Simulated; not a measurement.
# Emission and its phonon sideband

A model of a colour centre with displaced harmonic modes; the modes are chosen for illustration and stand for no material. The left panel shows one vibration and how strongly an electronic transition excites it, the right one the spectrum that follows, at 150 K and 400 K. The transition without any vibration lies at 5.184 eV (dashed).

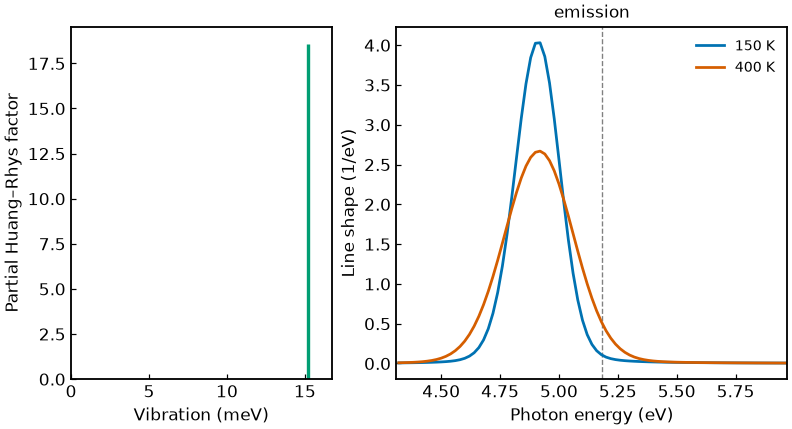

The Huang–Rhys factor is 18.60, the mean number of quanta that the transition leaves behind at low temperature, and the relaxation energy 0.28 eV. At absolute zero the zero-phonon line has a share exp(−18.60) = 8.4 × 10⁻⁹ of the line shape, before the factor of the photon energy that emission and absorption add, so the spectrum is all sideband. From 150 K to 400 K the emission's width at half height goes from 220 to 320 meV.

Unless a measurement is named, the values are calculated.

The run (sum-sidebands (post-processing)) took 0.22 s on 1 thread of Intel Xeon 6975P-C (Granite Rapids), shared host.
